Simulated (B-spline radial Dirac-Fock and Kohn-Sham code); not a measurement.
Neutral Ra. Level of theory: Dirac partial waves in the static Dirac–Fock field with Furness–McCarthy exchange, no polarisation or absorption; calculated with a B-spline radial code.

Predict the main features of the following plot. Differential cross section for elastic electron scattering and the Sherman function against angle at 71.6 eV, computed at the marked angles.

At 71.6 eV the cross section is 236 bohr²/sr at 0°, 1.2 at 90° and 8.7 at 180°, with minima near 32°, 75° and 150°; among the marked angles the Sherman function is largest in size at 60° (0.37), though it can peak far more sharply between them at a deep minimum; the integral is 45.7 bohr². The model is rough under about 200 eV.

The computed plot:

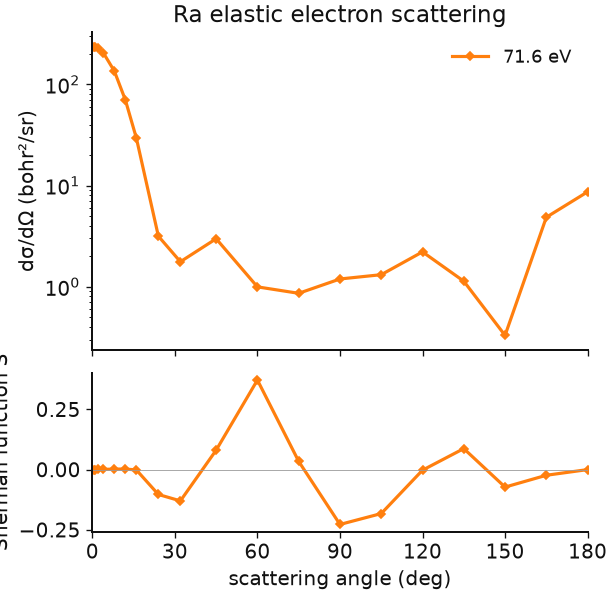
